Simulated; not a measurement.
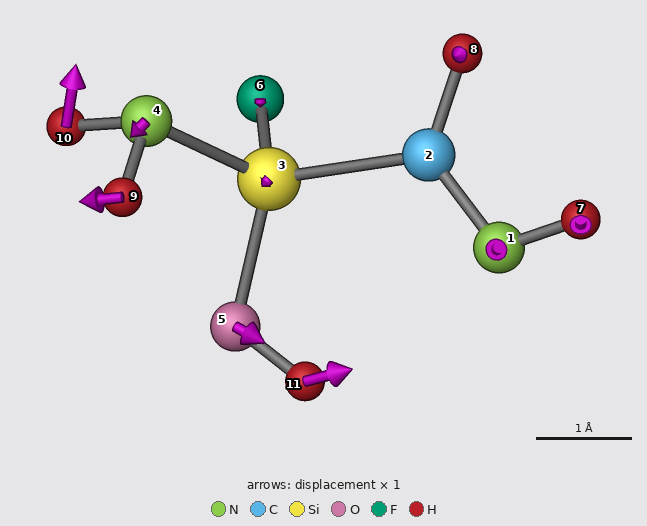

This is a relaxation of CH5FN2OSi (coarse preliminary run). The starting structure is drawn; purple arrows show the displacements, at their true length. The two geometries are superimposed by the best rigid fit.

A ball-and-stick model, seen at a tilt.

The start comes from a force field.

These are results of RKS PBE-D4/def2-SVP, not measurements.

The input:
```yaml
crystal:
  periodic: [false, false, false]
  atoms:
    - {symbol: N, position_ang: [0.018200, -1.478100, -1.651900]}
    - {symbol: C, position_ang: [0.741000, -0.808900, -0.837000]}
    - {symbol: Si, position_ang: [0.061000, 0.621000, 0.186200]}
    - {symbol: N, position_ang: [0.112300, 0.330700, 1.861300]}
    - {symbol: O, position_ang: [-1.479200, 0.989600, -0.153800]}
    - {symbol: F, position_ang: [0.984400, 1.944600, -0.001400]}
    - {symbol: H, position_ang: [0.526100, -2.177000, -2.131400]}
    - {symbol: H, position_ang: [1.842000, -1.064800, -0.715700]}
    - {symbol: H, position_ang: [-0.801100, -0.205600, 2.073100]}
    - {symbol: H, position_ang: [-0.139400, 1.222600, 2.323300]}
    - {symbol: H, position_ang: [-1.800000, 0.568900, -0.932000]}
basis:
  gaussian: {orbitals: def2-SVP}
hamiltonian: {xc: pbe, dispersion: d4}
relax: {f_tol: 0.03, max_steps: 200}
```

Command:
```bash
dft run in.yaml --threads 4 --pin off --events-out ev --progress --plain --max-ram 10444MiB
```

Q: Which element moves most?

A: Hydrogen: up to 0.71 Å, against 0.39 Å for oxygen.

Q: What did the optimiser do to the structure, and how much energy did it gain?

A: The atom that moves furthest after the best rigid fit is H10 (0.71 Å). Largest moves by element: H 0.71 Å, O 0.39 Å, N 0.29 Å, Si 0.12 Å, F 0.09 Å, C 0.07 Å. Among the contacts that change: N4–H9 1.080 → 1.021 Å, O5–H11 0.941 → 0.991 Å, N1–H7 0.988 → 1.037 Å, Si3–O5 1.620 → 1.658 Å. Bond angles that change, for instance: Si3–N4–H9 104.6° → 119.9°, H9–N4–H10 97.7° → 112.4°, Si3–N4–H10 106.6° → 121.1°. The energy falls by 56.4 kJ/mol in 11 accepted moves (12 points after the start). The largest force component goes from 1.9 to 0.03 eV/Å. The line search rejected the trial step at point 7 of the run, counted from 0.

Cost: the run behind this (11 atoms in its input) took 19 s on 4 threads of Arm Neoverse V1. The host was shared, and the program was a development build.
